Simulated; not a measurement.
**CsCaF3 (001), CaF2 faces on W(100): work function and capacitance**

Aim: how a film of CsCaF3 (001), CaF2 faces changes the work function of W(100), and how thick it looks to a field.

Program: an electronic-structure code. Level of theory: plane-wave DFT, PBEsol-D3(BJ), built-in PAW. Results are calculated unless marked as measured.

## (1) The structure

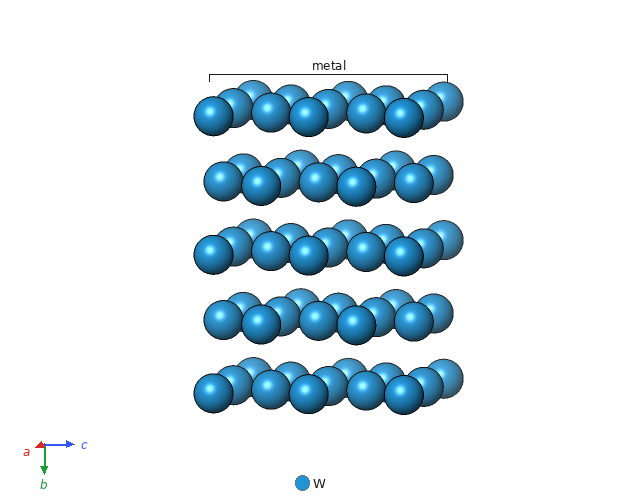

The cell as given, from the side, with the c axis across the page (tungsten blue). 2×2×1 cells are drawn. Some periodic images of atoms are drawn too.

The cell holds 10 atoms: 10 W. Cell: a = 4.520 Å, b = 4.520 Å, c = 24.263 Å, α = 90.0°, β = 90.0°, γ = 90.0°. Vacuum lies along c.

## (2) The bare metal

The metal alone, strained to the film's lattice, gives the work function from which the change is counted. The dipole correction removes the false field that a one-sided slab makes across the periodic vacuum, so each face gets a flat vacuum level of its own.

input.yaml reads:

```yaml
crystal:
  lattice:
    - [4.52, 0.0, 0.0]
    - [0.0, 4.52, 0.0]
    - [0.0, 0.0, 24.2627920959]
  atoms:
    - { symbol: W, position: [0.0, 0.0, 0.3709383473] }
    - { symbol: W, position: [0.5, 0.5, 0.3709383473] }
    - { symbol: W, position: [0.0, 0.5, 0.4354691736] }
    - { symbol: W, position: [0.5, 0.0, 0.4354691736] }
    - { symbol: W, position: [0.0, 0.0, 0.5] }
    - { symbol: W, position: [0.5, 0.5, 0.5] }
    - { symbol: W, position: [0.0, 0.5, 0.5645308264] }
    - { symbol: W, position: [0.5, 0.0, 0.5645308264] }
    - { symbol: W, position: [0.0, 0.0, 0.6290616527] }
    - { symbol: W, position: [0.5, 0.5, 0.6290616527] }
kpoints:
  mp_grid: { grid: [8, 8, 1] }
hamiltonian:
  xc: pbesol
  dispersion: d3bj
scf:
  occupations: { method: fermi_dirac, width: 0.1 }
  convergence: { dr2_threshold: 1.0e-09 }
efield:
  axis: 3
  dipole_correction: true
  ramp_position: 0.97
  ramp_width: 0.06
relax:
  f_tol: 0.01
  max_steps: 90
  constraints: [{ sites: [0, 1, 2, 3] }]
output:
  write_potential: true
  write_density: true
  volumetric_format: npy
```

The run is started by

```sh
$ dft run input.yaml --threads 4 --pin off --max-ram 8192MiB --backend cpu --events-out ev --progress --plain --runs-dir out
```

Numbers of over 12 decimals in the logs are rounded to 6 here.

The program printed:

```text
Engine: dft, aarch64-unknown-linux-gnu
Pseudopotentials: kind: paw
Pseudopotential: W, paw, valence charge 14, recommended cutoff 420 eV (normal), W.paw
Functional definition: PBEsol
  exchange = pbesol_x
  correlation = pbesol_c
Crystal: 10 atoms, lattice volume = 495.699 Å³
Basis set: ecut = 420 eV, 9713 PW (Γ), exchange–correlation on 64×64×360 points (8 copies of the dense FFT grid, shifted against one another)
Bands: 84, of which v1, the nominal top of the filled ones, is band 70 counted from 1 (69 counted from 0)
Symmetry: 16 space group operations
k-points: 15 of 64
Non-local potential: W, projectors of the file, l = 0: 3, l = 1: 2, l = 2: 2, l = 3: 1
PAW form: soft (Blöchl's): semilocal exchange-correlation on the pseudo side does not see the compensation charge
PAW frozen core: W, regenerated for the run's functional, and the local potential with it (the file was generated under x = pbe(κ = 0.804, μ = 0.219515), c = pbe(β = 0.066725))
PAW one-centre angular grid: W, 590 points (default); XC on 64 Gauss nodes
Initial density: superposition of atomic densities (neutral atoms: chi_scale 0, normalization atom), corrected by the library's trained network
Initial wavefunctions: pseudopotential atomic-orbital guess
Functional: x = pbesol(κ = 0.804, μ = 0.123457), c = pbesol(β = 0.046)
SCF iter   1: F=—  HF=-102558.476625 eV  |F-HF|=—  |Δ(HF+E_count)|=         —  Δρ=6.29e-3  dr2=9.25e-1  ethr=1.77e-3  p=-0.000 e·Å  D=-4.34e-14 V/Å  ΔV_dip=0.00 eV  dr2_dipole=2.58e-8  V_vac-E_F(+/−)=4.51/4.51 eV  ⟨swp⟩=9.5  Hψ=6062  notcnv=0
efield: sawtooth ramp at fractional position 0.9700 (set: `efield.ramp_position`, or a place that a band, a saddle search or an elastic batch's reference lends), width 0.0600; the density the first Hamiltonian is built on has a dipole p = -0.000 e·Å; the dipole correction subtracts the counter field D = -4.34e-14 V/Å, which shifts the + side's vacuum level by +0.00 eV against the − side's; the planar-averaged density in the ramp window peaks in size at 1.3e-5 e/Å³
preconditioner: auto → LDOS  [metal: Δε(μ)=0.025 eV  Ē_g=4.143 eV  σ=0.100 eV  W_gap=0.06  n_scr=96 (ndim 8)  ℏωp=12.9 eV  f_vac=0.580  D(μ)=12.83/eV (n_scr^D=96)  β→1.0]
SCF iter   2: F=—  HF=-102558.424522 eV  |F-HF|=—  |Δ(HF+E_count)|=   5.21e-2  Δρ=4.39e-3  dr2=2.26e-1  ethr=6.61e-4  p=-0.000 e·Å  D=-6.12e-6 V/Å  ΔV_dip=0.00 eV  dr2_dipole=3.16e-8  V_vac-E_F(+/−)=4.37/4.37 eV  ⟨swp⟩=3.2  Hψ=2133  notcnv=0
SCF iter   3: F=—  HF=-102558.400988 eV  |F-HF|=—  |Δ(HF+E_count)|=   2.35e-2  Δρ=1.21e-3  dr2=2.36e-2  ethr=1.61e-4  p=-0.000 e·Å  D=-1.07e-5 V/Å  ΔV_dip=0.00 eV  dr2_dipole=9.79e-10  V_vac-E_F(+/−)=4.37/4.37 eV  ⟨swp⟩=2.1  Hψ=1898  notcnv=0
SCF iter   4: F=—  HF=-102558.399392 eV  |F-HF|=—  |Δ(HF+E_count)|=   1.60e-3  Δρ=2.70e-4  dr2=9.51e-4  ethr=1.69e-5  p=-0.000 e·Å  D=-5.85e-6 V/Å  ΔV_dip=0.00 eV  dr2_dipole=4.79e-11  V_vac-E_F(+/−)=4.33/4.33 eV  ⟨swp⟩=2.3  Hψ=1714  notcnv=0
SCF iter   5: F=—  HF=-102558.399399 eV  |F-HF|=—  |Δ(HF+E_count)|=   7.22e-6  Δρ=1.25e-4  dr2=1.16e-4  ethr=6.79e-7  p=-0.000 e·Å  D=-3.32e-6 V/Å  ΔV_dip=0.00 eV  dr2_dipole=5.84e-13  V_vac-E_F(+/−)=4.31/4.31 eV  ⟨swp⟩=3.2  Hψ=2118  notcnv=0
SCF iter   6: F=—  HF=-102558.399429 eV  |F-HF|=—  |Δ(HF+E_count)|=   2.98e-5  Δρ=2.84e-5  dr2=9.83e-6  ethr=8.26e-8  p=-0.000 e·Å  D=-1.94e-6 V/Å  ΔV_dip=0.00 eV  dr2_dipole=1.18e-11  V_vac-E_F(+/−)=4.31/4.31 eV  ⟨swp⟩=2.7  Hψ=2104  notcnv=0
SCF iter   7: F=—  HF=-102558.400055 eV  |F-HF|=—  |Δ(HF+E_count)|=   6.26e-4  Δρ=8.65e-6  dr2=7.72e-7  ethr=7.02e-9  p=-0.000 e·Å  D=-9.43e-7 V/Å  ΔV_dip=0.00 eV  dr2_dipole=8.67e-13  V_vac-E_F(+/−)=4.30/4.30 eV  ⟨swp⟩=2.5  Hψ=1849  notcnv=0
SCF iter   8: F=—  HF=-102558.400056 eV  |F-HF|=—  |Δ(HF+E_count)|=   7.84e-7  Δρ=3.48e-6  dr2=1.61e-7  ethr=5.51e-10  p=-0.000 e·Å  D=-4.37e-7 V/Å  ΔV_dip=0.00 eV  dr2_dipole=9.32e-15  V_vac-E_F(+/−)=4.30/4.30 eV  ⟨swp⟩=3.4  Hψ=2518  notcnv=0
SCF iter   9: F=—  HF=-102558.400056 eV  |F-HF|=—  |Δ(HF+E_count)|=   9.41e-8  Δρ=1.28e-6  dr2=2.28e-8  ethr=1.15e-10  p=-0.000 e·Å  D=-1.55e-7 V/Å  ΔV_dip=0.00 eV  dr2_dipole=4.52e-14  V_vac-E_F(+/−)=4.30/4.30 eV  ⟨swp⟩=2.3  Hψ=1876  notcnv=0
SCF iter  10: F=—  HF=-102558.400056 eV  |F-HF|=—  |Δ(HF+E_count)|=   3.06e-8  Δρ=3.89e-7  dr2=2.13e-9  ethr=1.63e-11  p=-0.000 e·Å  D=-3.95e-8 V/Å  ΔV_dip=0.00 eV  dr2_dipole=3.71e-12  V_vac-E_F(+/−)=4.30/4.30 eV  ⟨swp⟩=2.7  Hψ=2075  notcnv=0
SCF iter  11: F=-102558.400056 eV  HF=-102558.400056 eV  |F-HF|=2.91e-11  |Δ(HF+E_count)|=   3.17e-9  Δρ=9.58e-8  dr2=1.09e-10  ethr=1.00e-12  p=-0.000 e·Å  D=-4.69e-9 V/Å  ΔV_dip=0.00 eV  dr2_dipole=5.36e-13  V_vac-E_F(+/−)=4.30/4.30 eV  ⟨swp⟩=9.8  Hψ=8147  notcnv=0
SCF 1 converged in 11 iterations: F = -102558.400056 eV  dr2 = 1.09e-10
  greatest PAW one-centre occupation: 1.000 electrons in one spin orbital (limit 2), on the W atom at site 3 (counted from 0), in its partial waves of l = 0
relax step   1: F+E_penalty+E_count = -102558.40005622 eV  Δ(F+E_penalty+E_count) = +0.000e0 eV  max|allowed force component| = 2.110e0 eV/Å  Δτ_max = 0.0000 Å  (11 SCF iters, accepted)
Initial density: handed on by an earlier stage of this run
Initial wavefunctions: those handed on with the density
iter 1 solved again at ethr=3.07e-3 eV; its pass at ethr=3.10e-3 eV (dr2=4.30e0 eV) is discarded
SCF iter   1: F=—  HF=-102558.914752 eV  |F-HF|=—  |Δ(HF+E_count)|=         —  Δρ=1.10e-2  dr2=4.42e0  ethr=3.07e-3  p=-0.000 e·Å  D=-5.09e-7 V/Å  ΔV_dip=0.00 eV  dr2_dipole=1.11e0  V_vac-E_F(+/−)=4.34/4.34 eV  ⟨swp⟩=1.0  Hψ=4835  notcnv=0
efield: sawtooth ramp at fractional position 0.9700 (set: `efield.ramp_position`, or a place that a band, a saddle search or an elastic batch's reference lends), width 0.0600; the density the first Hamiltonian is built on has a dipole p = -0.000 e·Å; the dipole correction subtracts the counter field D = -5.09e-7 V/Å, which shifts the + side's vacuum level by +0.00 eV against the − side's; the planar-averaged density in the ramp window peaks in size at 2.3e-6 e/Å³
preconditioner: auto → LDOS  [metal: Δε(μ)=0.003 eV  Ē_g=4.290 eV  σ=0.100 eV  W_gap=0.01  n_scr=96 (ndim 8)  ℏωp=12.9 eV  f_vac=0.588  D(μ)=10.98/eV (n_scr^D=70)  β→1.0]
SCF iter   2: F=—  HF=-102558.792990 eV  |F-HF|=—  |Δ(HF+E_count)|=   1.22e-1  Δρ=4.75e-3  dr2=6.22e-1  ethr=3.07e-3  p=0.023 e·Å  D=8.35e-3 V/Å  ΔV_dip=-0.20 eV  dr2_dipole=1.77e-2  V_vac-E_F(+/−)=4.09/4.29 eV  ⟨swp⟩=2.9  Hψ=1933  notcnv=0
[...]
SCF iter  10: F=—  HF=-102558.818426 eV  |F-HF|=—  |Δ(HF+E_count)|=   3.08e-8  Δρ=5.59e-7  dr2=2.54e-9  ethr=1.57e-11  p=0.014 e·Å  D=5.05e-3 V/Å  ΔV_dip=-0.12 eV  dr2_dipole=2.35e-10  V_vac-E_F(+/−)=4.20/4.32 eV  ⟨swp⟩=3.3  Hψ=2824  notcnv=0
SCF iter  11: F=-102558.818426 eV  HF=-102558.818426 eV  |F-HF|=1.08e-9  |Δ(HF+E_count)|=   5.79e-9  Δρ=2.22e-7  dr2=8.02e-10  ethr=1.00e-12  p=0.014 e·Å  D=5.05e-3 V/Å  ΔV_dip=-0.12 eV  dr2_dipole=9.65e-11  V_vac-E_F(+/−)=4.20/4.32 eV  ⟨swp⟩=10.9  Hψ=8724  notcnv=0
SCF 3 converged in 11 iterations: F = -102558.818426 eV  dr2 = 8.02e-10
  greatest PAW one-centre occupation: 1.000 electrons in one spin orbital (limit 2), on the W atom at site 1 (counted from 0), in its partial waves of l = 0
relax step   3: F+E_penalty+E_count = -102558.81842591 eV  Δ(F+E_penalty+E_count) = -8.706e-2 eV  max|allowed force component| = 6.742e-1 eV/Å  Δτ_max = 0.1986 Å  (11 SCF iters, accepted)
[...]
relax step   4: F+E_penalty+E_count = -102558.90140903 eV  Δ(F+E_penalty+E_count) = -8.298e-2 eV  max|allowed force component| = 2.181e-2 eV/Å  Δτ_max = 0.0961 Å  (11 SCF iters, accepted)
SCF iter   1: F=—  HF=-102558.900823 eV  |F-HF|=—  |Δ(HF+E_count)|=         —  Δρ=9.14e-5  dr2=4.55e-4  ethr=1.69e-6  p=0.013 e·Å  D=4.72e-3 V/Å  ΔV_dip=-0.11 eV  dr2_dipole=1.50e-4  V_vac-E_F(+/−)=4.20/4.32 eV  ⟨swp⟩=2.0  Hψ=1667  notcnv=0
efield: sawtooth ramp at fractional position 0.9700 (set: `efield.ramp_position`, or a place that a band, a saddle search or an elastic batch's reference lends), width 0.0600; the density the first Hamiltonian is built on has a dipole p = 0.013 e·Å; the dipole correction subtracts the counter field D = 4.72e-3 V/Å, which shifts the + side's vacuum level by -0.11 eV against the − side's; the planar-averaged density in the ramp window peaks in size at 2.1e-6 e/Å³
preconditioner: auto → LDOS  [metal: Δε(μ)=0.016 eV  Ē_g=4.270 eV  σ=0.100 eV  W_gap=0.04  n_scr=96 (ndim 8)  ℏωp=12.9 eV  f_vac=0.589  D(μ)=12.07/eV (n_scr^D=88)  β→1.0]
SCF iter   2: F=—  HF=-102558.900817 eV  |F-HF|=—  |Δ(HF+E_count)|=   5.92e-6  Δρ=2.88e-5  dr2=1.43e-5  ethr=3.25e-7  p=0.013 e·Å  D=4.70e-3 V/Å  ΔV_dip=-0.11 eV  dr2_dipole=7.55e-7  V_vac-E_F(+/−)=4.20/4.32 eV  ⟨swp⟩=1.2  Hψ=1470  notcnv=0
SCF iter   3: F=—  HF=-102558.900710 eV  |F-HF|=—  |Δ(HF+E_count)|=   1.07e-4  Δρ=2.51e-5  dr2=1.10e-5  ethr=1.02e-8  p=0.013 e·Å  D=4.70e-3 V/Å  ΔV_dip=-0.11 eV  dr2_dipole=1.50e-7  V_vac-E_F(+/−)=4.20/4.32 eV  ⟨swp⟩=3.0  Hψ=2494  notcnv=0
SCF iter   4: F=—  HF=-102558.901437 eV  |F-HF|=—  |Δ(HF+E_count)|=   7.27e-4  Δρ=2.15e-6  dr2=4.31e-8  ethr=7.84e-9  p=0.013 e·Å  D=4.71e-3 V/Å  ΔV_dip=-0.11 eV  dr2_dipole=1.13e-10  V_vac-E_F(+/−)=4.20/4.32 eV  ⟨swp⟩=2.0  Hψ=1724  notcnv=0
SCF iter   5: F=—  HF=-102558.901437 eV  |F-HF|=—  |Δ(HF+E_count)|=   1.32e-7  Δρ=7.32e-7  dr2=4.23e-9  ethr=3.08e-11  p=0.013 e·Å  D=4.71e-3 V/Å  ΔV_dip=-0.11 eV  dr2_dipole=3.05e-10  V_vac-E_F(+/−)=4.20/4.32 eV  ⟨swp⟩=3.1  Hψ=2605  notcnv=0
SCF iter   6: F=—  HF=-102558.901437 eV  |F-HF|=—  |Δ(HF+E_count)|=   1.35e-8  Δρ=2.90e-7  dr2=1.28e-9  ethr=1.00e-12  p=0.013 e·Å  D=4.71e-3 V/Å  ΔV_dip=-0.11 eV  dr2_dipole=2.57e-11  V_vac-E_F(+/−)=4.20/4.32 eV  ⟨swp⟩=10.6  Hψ=8846  notcnv=0
SCF iter   7: F=-102558.901437 eV  HF=-102558.901437 eV  |F-HF|=1.60e-10  |Δ(HF+E_count)|=  9.60e-10  Δρ=9.00e-8  dr2=8.08e-11  ethr=1.00e-12  p=0.013 e·Å  D=4.72e-3 V/Å  ΔV_dip=-0.11 eV  dr2_dipole=1.16e-11  V_vac-E_F(+/−)=4.20/4.32 eV  ⟨swp⟩=9.8  Hψ=7846  notcnv=0
SCF 5 converged in 7 iterations: F = -102558.901437 eV  dr2 = 8.08e-11
relax step   5: F+E_penalty+E_count = -102558.90143731 eV  Δ(F+E_penalty+E_count) = -2.829e-5 eV  max|allowed force component| = 5.780e-3 eV/Å  Δτ_max = 0.0011 Å  (7 SCF iters, accepted)
NSCF: frozen V_eff on 15 k-points
the search or the solves at the SCF's close seem to have found levels that the self-consistency loop had missed (the run counts 1). By its estimate they hold 4.99e-12 electrons. The energies and the density leave them out; if the run goes on with those levels, later outputs use occupations computed again with them
WARN: The output density's exchange-correlation potential varies sharply where the density is thin. Do not read a vacuum level from v_tot or v_xc, or from such a field of the output density. On a cell that repeats whose density bears no net charge and no dipole along the vacuum's axis use v_es (v_loc + v_h of the components); under efield.dipole_correction with no amplitude use v_es + v_field, which holds any externa [...]
SCF converged after 7 iterations
Free energy (F): -102558.901437 eV
Harris-Foulkes:  -102558.901437 eV  (|F-HF|=1.60e-10)
Internal energy: -102558.513931 eV  (E = F + TS)
E sigma→0 (E₀):  -102558.707684 eV
Entropy (-TS):   -0.387506 eV (-38.751 meV/atom)
Fermi energy:    4.341981 eV
Dipole field:    D = 0.004720 V/Å  (p = 0.012929 e·Å, saw-weighted, corrected)
Work function:   Φ+ = 4.2043 eV   Φ− = 4.3188 eV
Levels:          The Fermi level and band energies are counted from a zero that moves with the ramp; work functions are not
--- Per-component energies (eV) ---
  E_band       = -3329.078640
  E_kinetic    = 4479.878260
  E_local      = -172351.344197  (includes V_loc(G=0)·N_el)
  E_nonlocal   = 43.145573
  E_hartree    = 84068.427106
  E_xc         = -2635.887600
  E_vxc        = -2365.262995  (∫ρ·V_xc dr)
  E_paw        = -84361.975670  (= ΣΔE_a)
  E_vpaw       = -1272.385265  (= ΣTr[D̂ρ^β])
  E_aug_tail   = -0.000617  (compensation charges beyond the density's cutoff)
  E_efield     = 0.000031  (sawtooth field / dipole correction)
  E_vefield    = 0.038683  (∫n·V_field dr)
  E_ewald      = 68201.673804
  E_disp       = -4.648543  (pairwise vdW)
  E_core_change = 2.217922  (= ΣΔE_core)
  E_smearing   = -0.387506  (= −TS)
  E_closure    = -0.000000  (closes the sum)
  Σ components = -102558.901437   (vs F -102558.901437, Δ=0.00e0)
--- Forces (eV/Å), atoms counted from 1 ---
  atom   1  W      0.00000000    -0.00000000     1.79404896
  atom   2  W      0.00000000     0.00000000     1.79404896
  atom   3  W      0.00000000    -0.00000000    -1.79151934
  atom   4  W      0.00000000     0.00000000    -1.79151934
  atom   5  W      0.00000000     0.00000000    -0.00578008
  atom   6  W     -0.00000000    -0.00000000    -0.00578008
  atom   7  W      0.00000000    -0.00000000     0.00327054
  atom   8  W      0.00000000    -0.00000000     0.00327054
  atom   9  W      0.00000000     0.00000000    -0.00001794
  atom  10  W      0.00000000     0.00000000    -0.00001794
  max |Σ_I F_I| component: 4.30e-6 eV/Å
--- Band table (eV; the first three rows and the last of 15) ---
  k-point 0: bands = [... 66 lower, 4.0211, 4.1343, 4.1634, 4.3263, 4.3263, 4.4814, 5.8324, 5.8324, ... 10 higher]
  k-point 1: bands = [... 66 lower, 3.8070, 4.0720, 4.2094, 4.3094, 4.8949, 4.9245, 5.3137, 5.3977, ... 10 higher]
  k-point 2: bands = [... 66 lower, 3.8641, 4.1219, 4.1338, 4.5819, 4.6054, 4.8327, 4.8464, 4.9827, ... 10 higher]
  k-point 14: bands = [... 66 lower, 4.1587, 4.1587, 4.3092, 4.3092, 4.7064, 4.7064, 5.5330, 5.5330, ... 10 higher]
--- Relaxed structure (5 steps of the walk, 5 accepted, 0 SCFs on fresh bases) ---
  F+E_penalty+E_count = -102558.90143731 eV   max|allowed force component| = 5.780e-3 eV/Å
  atoms:
    - { symbol: W, position: [0.0, 0.0, 0.370938] }
    - { symbol: W, position: [0.5, 0.5, 0.370938] }
    - { symbol: W, position: [0.0, 0.5, 0.435469] }
    - { symbol: W, position: [0.5, 0.0, 0.435469] }
    - { symbol: W, position: [0, 0, 0.497764] }
    - { symbol: W, position: [0.5, 0.5, 0.497764] }
    - { symbol: W, position: [0, 0.5, 0.564085] }
    - { symbol: W, position: [0.5, 0, 0.564085] }
    - { symbol: W, position: [0, 0, 0.619698] }
    - { symbol: W, position: [0.5, 0.5, 0.619698] }
```

It took 2.5 min on 4 threads of Arm Neoverse N1, shared host; peak memory 1.3 GiB.

Relaxation path:

```csv
step,energy less that of the first step (eV),largest force component (eV/Å)
1,0.0000,2.1099
2,-0.3313,1.3988
3,-0.4184,0.6742
4,-0.5014,0.0218
5,-0.5014,0.0058
```

The run keeps the 16 symmetry operations that it works with, so distortions that break them were not tested.

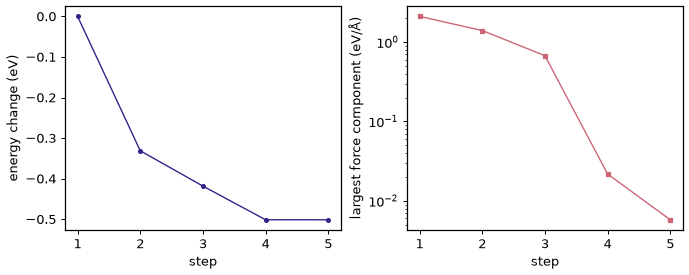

Energy and largest force along the relaxation.

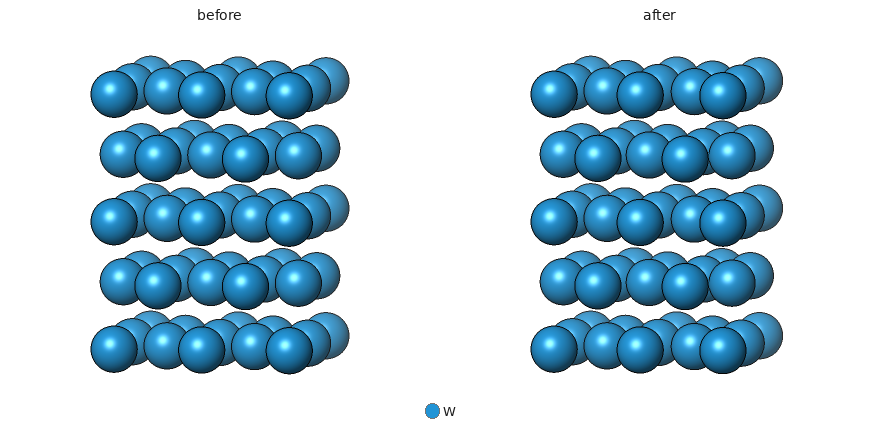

The structure before and after the relaxation, drawn at the same scale.

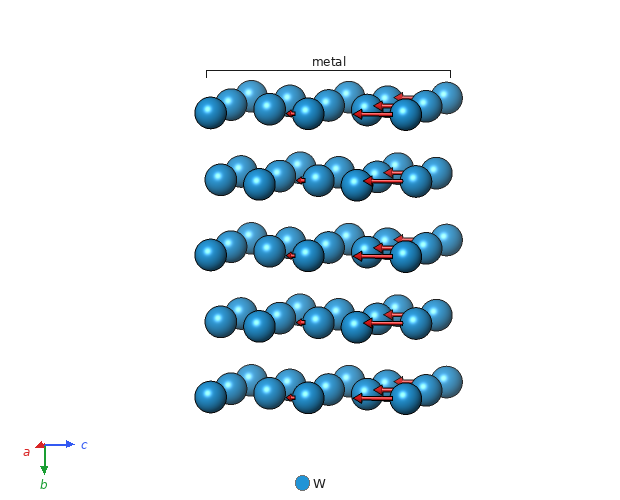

Displacements in the relaxation, exaggerated; the longest in the cell stands for 0.23 Å. 2×2×1 cells are drawn. Some periodic images of atoms are drawn too.

The atoms that moved most (Å):

```csv
atom,dx,dy,dz,length
W10,0.000,0.000,-0.227,0.227
W9,0.000,0.000,-0.227,0.227
W6,0.000,0.000,-0.054,0.054
W5,0.000,0.000,-0.054,0.054
W8,0.000,0.000,-0.011,0.011
W7,0.000,0.000,-0.011,0.011
```

This step gave:

* energy at zero smearing: -102558.7077 eV
* work function, upper face: 4.204 eV
* work function, lower face: 4.319 eV
* dipole along the normal: 0.01293 e·Å
* step between the vacuum levels: -0.1145 eV

Running mean over 1.566 and then 4.52 Å of the planar mean; the ramp of the sawtooth is left out. Table of electron's electrostatic potential energy less the Fermi level by z:

```csv
z (Å),electron's electrostatic potential energy less the Fermi level (eV)
3,4.32
4,4.30
5,4.18
6,3.13
7,0.123
8,-3.47
9,-7.18
10,-10.6
11,-12.2
12,-12.6
13,-12.8
14,-11.1
15,-7.85
16,-4.23
17,-0.222
18,2.97
19,4.06
20,4.19
21,4.20
```

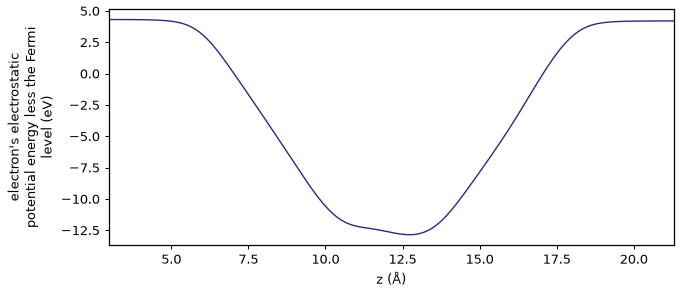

Electron's electrostatic potential energy less the Fermi level against z.

The relaxation took 5 steps and lowered the energy by 0.50 eV; the largest force on the free atoms ends at 0.0058 eV/Å.

The work function of the upper face is 4.20 eV.

(Continued in part 2 of 5.)

[Logs are printed without paths, hosts, clocks, repeated set-up lines and the standing remarks that a program may print on its own settings, such as how far it seeks lower states.]

[Hosts, paths, dates, database ids (printed as entryN), source tags and the programs' standing remarks are cut or masked in the printed files.]

[Maps of the electrostatic potential energy from the program leave out the sawtooth potential of an applied field or a dipole correction, so their vacuum need not be flat; planar profiles and work functions include it.]
